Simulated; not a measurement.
# Run report: ZrS2Cl, geometry relaxation (part 1 of 2)

- system: ZrS2Cl (slab, 4 atoms in the cell)
- method: DFT PBE+D3(BJ), scalar-relativistic, plane waves, PAW, PAW set soft_1, spin-polarised

The input holds or restrains some coordinates. Forces given for the steps count only the free coordinates. Figures and captions count atoms from 1; the log counts them from 0 in places.

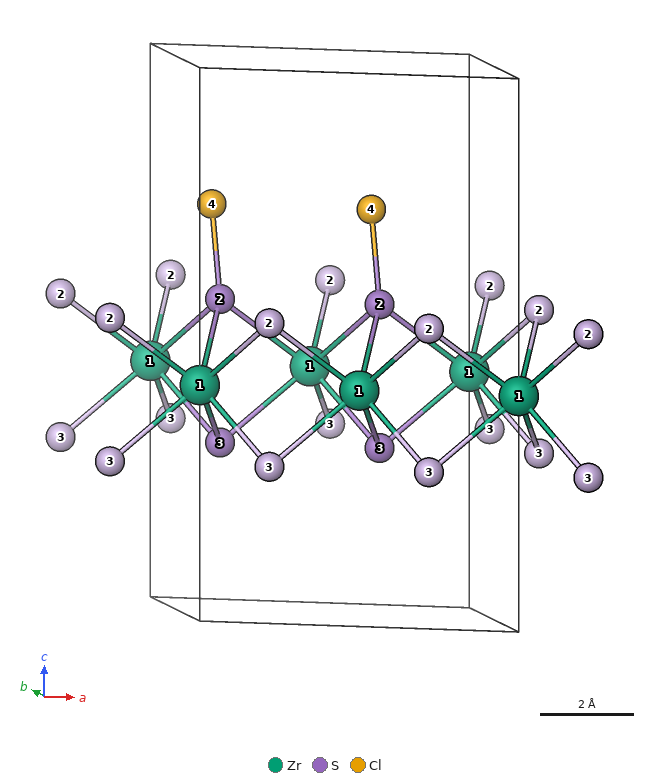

*The structure as given in the input (ball-and-stick view of the 2 × 1 repeat of the cell, with the vacuum cut short, seen slightly off an axis; neighbours outside the cell are drawn fainter; atoms are numbered from 1 in the order of the input). An atom can appear more than once, as a periodic image.*

Near neighbours in the periodic cell (some may lie outside the picture): Zr has 6 S at 2.58 Å; S has 1 Cl at 2.08 Å and 3 Zr at 2.58 Å; S has 3 Zr at 2.58 Å; Cl has 1 S at 2.08 Å.

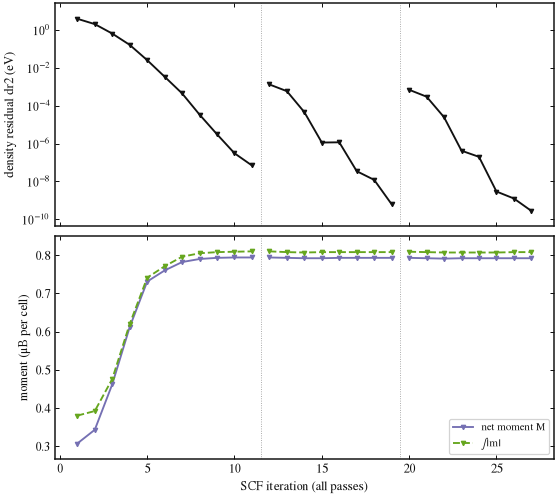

*Convergence of the self-consistent field: density residual dr2 and magnetic moment against the SCF iteration. The dotted lines part the SCF passes of the relaxation: geometry steps, rejected trials and re-solves on a re-selected basis.*

The passes take 11, 8 and 8 iterations. The net moment goes from 0.3 to 0.8 μB per cell.

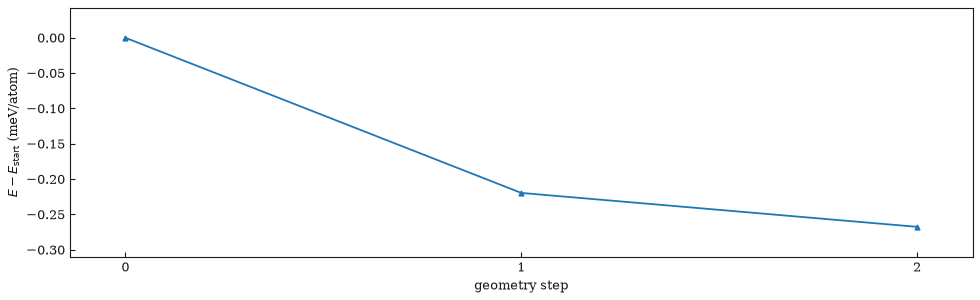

*Progress of the restrained relaxation, step by step (the first geometry is step 0 here and step 1 in the log).*

The largest move is that of Cl4, 0.014 Å. Zr and S stay in place. The cell doesn't change. Distances before and after: S2–Cl4 2.083 → 2.097 Å. The energy falls by 0.3 meV per atom in 2 geometry steps. Largest force component: 0.15 eV/Å at the start, 0.0024 eV/Å at the end. (Atoms are counted from 1 in the order of the input.)

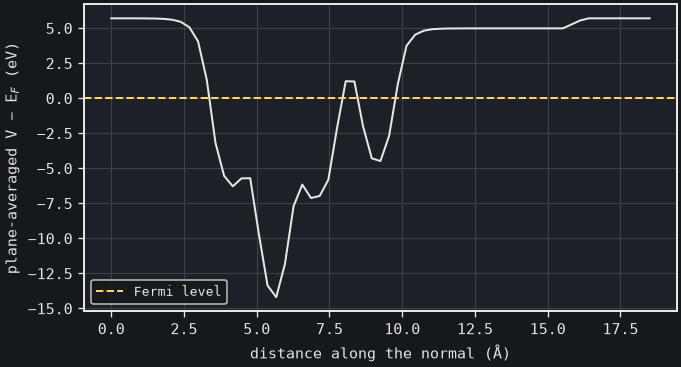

*Plane average of the electrostatic potential energy of an electron across the cell, from the Fermi level.*

The vacuum level lies 4.99 eV above the Fermi level on the upper side and 5.71 eV on the lower.

The input and output of the run follow.

Input:
```yaml
crystal:
  lattice:
    - [3.5417231155, 0.0, 0.0]
    - [-1.7708615578, 3.0672221911, 0.0]
    - [0.0, 0.0, 18.6514111569]
  atoms:
    - { symbol: Zr, position: [0.0, 0.0, 0.298942827] }
    - { symbol: S, position: [0.3333333333, 0.6666666667, 0.3834246694] }
    - { symbol: S, position: [0.3333333333, 0.6666666667, 0.2144609846] }
    - { symbol: Cl, position: [0.3333333333, 0.8333333333, 0.4905284381], spin: 1.0 }
basis:
  ecutwfc: 420
kpoints:
  mp_grid: { grid: [9, 9, 1] }
hamiltonian:
  xc: pbe
  pseudopotentials: { kind: paw, paw: { folder: soft_1 } }
  dispersion: d3bj
scf:
  occupations: { method: gaussian, width: 0.05 }
output:
  forces: true
  eigenvalues: true
  populations: true
magnetization:
  spin_polarized: true
relax:
  adjacent_minimum: "off"
  f_tol: 0.025
  max_steps: 16
  constraints: [{ sites: [0, 1, 2] }, { sites: [3], fix: xy }]
efield:
  axis: 3
  dipole_correction: true
  ramp_width: 0.04
```

Launched with:
```bash
dft run input.yaml --threads 1 --pin off --max-ram 3072MiB --backend cpu --events-out ev --progress --plain --runs-dir out
```

The program's output:
```
Engine: dft, aarch64-unknown-linux-gnu
Pseudopotentials: kind: paw
Pseudopotential: Zr, paw, valence charge 12, recommended cutoff 420 eV (normal), [file]
Pseudopotential: S, paw, valence charge 6, recommended cutoff 420 eV (normal), [file]
Pseudopotential: Cl, paw, valence charge 7, recommended cutoff 420 eV (normal), [file]
Functional definition: PBE
  parameter kappa = 0.804
  parameter beta = 0.06672455060314922
  exchange = pbe_x(kappa = kappa, mu = beta*pi^2/3)
  correlation = pbe_c(beta = beta)
Crystal: 4 atoms, lattice volume = 202.615 Å³
Basis set: ecut = 420 eV, 3909 PW (Γ), exchange–correlation on 48×48×250 points (8 copies of the dense FFT grid, shifted against one another)
Bands: 20, of which v1, the nominal top of the filled ones, is band 16 counted from 1 (15 counted from 0)
Symmetry: 1 space group operations
k-points: 41 of 81 (time reversal used)
Non-local potential: Zr, projectors of the file, l = 0: 3, l = 1: 2, l = 2: 2, l = 3: 1
Non-local potential: S, projectors of the file, l = 0: 2, l = 1: 2, l = 2: 1
Non-local potential: Cl, projectors of the file, l = 0: 2, l = 1: 2, l = 2: 1
PAW form: soft (Blöchl's): semilocal exchange-correlation on the pseudo side does not see the compensation charge
PAW one-centre angular grid: Zr, 590 points (default); XC on 64 Gauss nodes
PAW one-centre angular grid: S, 110 points (default); XC on 64 Gauss nodes
PAW one-centre angular grid: Cl, 110 points (default); XC on 64 Gauss nodes
Initial density: superposition of atomic densities (neutral atoms: chi_scale 0, normalization atom)
Starting moments: Σ|m| = 1 μB on 1 of 4 sites
Initial wavefunctions: pseudopotential atomic-orbital guess
Functional: x = pbe(κ = 0.804, μ = 0.2195149727645171), c = pbe(β = 0.06672455060314922)
SCF iter   1: F=—  HF=-7072.276915 eV  |F-HF|=—  |Δ(HF+E_count)|=         —  Δρ=1.76e-2 (↑1.76e-2 ↓1.70e-2)  dr2=3.92e0  dr2_m=1.58e-1  M=0.307 μB ∫|m|=0.380 μB  β_m=0.43  ethr=3.10e-3  p=-0.000 e·Å  D=-1.22e-6 V/Å  ΔV_dip=0.00 eV  dr2_dipole=7.19e-1  V_vac-E_F(+/−)=6.53/6.53 eV  ⟨swp⟩=11.3  Hψ=12113  notcnv=0
Mixer restart at iter 1: flushing history
efield: sawtooth ramp at fractional position 0.8325 (placed from the atoms, in the widest stretch of the axis that holds none; the zero of the levels goes with the place), width 0.0400; the density the first Hamiltonian is built on has a dipole p = -0.000 e·Å; the dipole correction subtracts the counter field D = -1.22e-6 V/Å, which shifts the + side's vacuum level by +0.00 eV against the − side's; the planar-averaged density in the ramp window peaks in size at 5.7e-7 e/Å³
preconditioner: auto → LDOS  [metal: Δε(μ)=0.002 eV  Ē_g=8.719 eV  σ=0.050 eV  W_gap=0.02  n_scr=10 (ndim 8)  ℏωp=12.5 eV  f_vac=0.541  D(μ)=5.49/eV (n_scr^D=42)]
spin=Collinear: LDOS preconditioning applied to the charge; magnetization (m = ρ↑ − ρ↓) channel mixes plain (no charge-response kernel on spin).
SCF iter   2: F=—  HF=-7072.168567 eV  |F-HF|=—  |Δ(HF+E_count)|=   1.08e-1  Δρ=1.20e-2 (↑1.20e-2 ↓1.08e-2)  dr2=2.05e0  dr2_m=6.36e-2  M=0.343 μB ∫|m|=0.392 μB  β_m=0.50  ethr=3.10e-3  p=-0.006 e·Å  D=-5.75e-3 V/Å  ΔV_dip=0.11 eV  dr2_dipole=5.33e-1  V_vac-E_F(+/−)=6.35/6.24 eV  ⟨swp⟩=3.0  Hψ=3325  notcnv=0  defer=11
density mixer auto → msr1: a metal under ldos (density of states about μ 0.79 of a free-electron gas's, 10 screened modes)
SCF iter   3: F=—  HF=-7072.203168 eV  |F-HF|=—  |Δ(HF+E_count)|=   3.46e-2  Δρ=4.52e-3 (↑4.52e-3 ↓4.08e-3)  dr2=6.48e-1  dr2_m=3.05e-3  M=0.462 μB ∫|m|=0.476 μB  β_m=0.62  ethr=3.10e-3  p=-0.008 e·Å  D=-6.83e-3 V/Å  ΔV_dip=0.13 eV  dr2_dipole=2.46e-1  V_vac-E_F(+/−)=5.83/5.70 eV  ⟨swp⟩=2.6  Hψ=2645  notcnv=0  defer=11
SCF iter   4: F=—  HF=-7072.179448 eV  |F-HF|=—  |Δ(HF+E_count)|=   2.37e-2  Δρ=2.32e-3 (↑2.31e-3 ↓2.32e-3)  dr2=1.64e-1  dr2_m=2.95e-3  M=0.612 μB ∫|m|=0.620 μB  β_m=0.71  ethr=2.09e-3  p=0.006 e·Å  D=5.02e-3 V/Å  ΔV_dip=-0.09 eV  dr2_dipole=6.57e-2  V_vac-E_F(+/−)=5.36/5.45 eV  ⟨swp⟩=2.0  Hψ=2515  notcnv=0  defer=10
SCF iter   5: F=—  HF=-7072.169517 eV  |F-HF|=—  |Δ(HF+E_count)|=         —  Δρ=1.32e-3 (↑1.32e-3 ↓1.01e-3)  dr2=2.56e-2  dr2_m=8.48e-4  M=0.731 μB ∫|m|=0.741 μB  β_m=0.71  ethr=5.27e-4  p=0.036 e·Å  D=3.19e-2 V/Å  ΔV_dip=-0.60 eV  dr2_dipole=1.60e-3  V_vac-E_F(+/−)=4.90/5.49 eV  ⟨swp⟩=3.8  Hψ=2834  notcnv=0  defer=11
SCF iter   6: F=—  HF=-7072.168185 eV  |F-HF|=—  |Δ(HF+E_count)|=   1.33e-3  Δρ=4.70e-4 (↑4.51e-4 ↓4.70e-4)  dr2=3.41e-3  dr2_m=1.48e-4  M=0.760 μB ∫|m|=0.771 μB  β_m=0.85  ethr=8.26e-5  p=0.043 e·Å  D=3.84e-2 V/Å  ΔV_dip=-0.72 eV  dr2_dipole=2.95e-4  V_vac-E_F(+/−)=4.89/5.60 eV  ⟨swp⟩=2.3  Hψ=2513  notcnv=0  defer=7
SCF iter   7: F=—  HF=-7072.168436 eV  |F-HF|=—  |Δ(HF+E_count)|=         —  Δρ=2.22e-4 (↑1.84e-4 ↓2.22e-4)  dr2=4.48e-4  dr2_m=3.43e-5  M=0.782 μB ∫|m|=0.796 μB  β_m=0.85  ethr=1.10e-5  p=0.046 e·Å  D=4.11e-2 V/Å  ΔV_dip=-0.77 eV  dr2_dipole=2.69e-5  V_vac-E_F(+/−)=4.90/5.67 eV  ⟨swp⟩=2.1  Hψ=2427  notcnv=0  defer=9
SCF iter   8: F=—  HF=-7072.168513 eV  |F-HF|=—  |Δ(HF+E_count)|=   7.71e-5  Δρ=7.06e-5 (↑5.24e-5 ↓7.06e-5)  dr2=3.39e-5  dr2_m=4.67e-6  M=0.790 μB ∫|m|=0.805 μB  β_m=0.91  ethr=1.44e-6  p=0.047 e·Å  D=4.22e-2 V/Å  ΔV_dip=-0.79 eV  dr2_dipole=3.54e-6  V_vac-E_F(+/−)=4.91/5.69 eV  ⟨swp⟩=2.6  Hψ=2920  notcnv=0  defer=9
SCF iter   9: F=—  HF=-7072.168538 eV  |F-HF|=—  |Δ(HF+E_count)|=   2.44e-5  Δρ=2.65e-5 (↑2.33e-5 ↓2.65e-5)  dr2=3.10e-6  dr2_m=4.65e-7  M=0.793 μB ∫|m|=0.808 μB  β_m=0.82  ethr=1.09e-7  p=0.048 e·Å  D=4.27e-2 V/Å  ΔV_dip=-0.80 eV  dr2_dipole=1.89e-9  V_vac-E_F(+/−)=4.90/5.70 eV  ⟨swp⟩=2.1  Hψ=2863  notcnv=0  defer=9
SCF iter  10: F=—  HF=-7072.168539 eV  |F-HF|=—  |Δ(HF+E_count)|=   7.87e-7  Δρ=9.69e-6 (↑9.69e-6 ↓8.59e-6)  dr2=3.09e-7  dr2_m=1.07e-7  M=0.794 μB ∫|m|=0.809 μB  β_m=0.87  ethr=1.00e-8  p=0.048 e·Å  D=4.27e-2 V/Å  ΔV_dip=-0.80 eV  dr2_dipole=1.60e-8  V_vac-E_F(+/−)=4.90/5.70 eV  ⟨swp⟩=2.4  Hψ=3208  notcnv=0  defer=9
SCF iter  11: F=-7072.168539 eV  HF=-7072.168539 eV  |F-HF|=2.17e-8  |Δ(HF+E_count)|=   4.23e-7  Δρ=3.39e-6 (↑3.39e-6 ↓1.91e-6)  dr2=6.98e-8  dr2_m=7.58e-9  M=0.794 μB ∫|m|=0.810 μB  ethr=9.97e-10  p=0.048 e·Å  D=4.27e-2 V/Å  ΔV_dip=-0.80 eV  dr2_dipole=2.97e-9  V_vac-E_F(+/−)=4.90/5.70 eV  ⟨swp⟩=5.5  Hψ=7563  notcnv=0
SCF 1 converged in 11 iterations: F = -7072.168539 eV  dr2 = 6.98e-8
  greatest PAW one-centre occupation: 0.997 electrons in one spin orbital (limit 2), on the Zr atom at site 0 (counted from 0), in its partial waves of l = 0
relax step   1: F+E_penalty+E_count = -7072.16853907 eV  Δ(F+E_penalty+E_count) = +0.000e0 eV  max|allowed force component| = 1.499e-1 eV/Å  Δτ_max = 0.0000 Å  (11 SCF iters, dr2 threshold 1.56e-5 eV, accepted)
Initial density: handed on by an earlier stage of this run
Starting moments: Σ|m| = 1 μB on 1 of 4 sites; this step starts from the density that it was given
Initial wavefunctions: those handed on with the density
iter 1 solved again at ethr=4.24e-6 eV; its pass at ethr=3.10e-3 eV (dr2=1.31e-3 eV) is discarded
```

A run of the PBE+D3(BJ) relaxation behind this (4 atoms in its input) took 86 s of wall time on one thread of Intel Xeon Platinum 8488C (Sapphire Rapids), with a peak memory of 0.66 GiB. The host was shared with other jobs. The program was a development build.
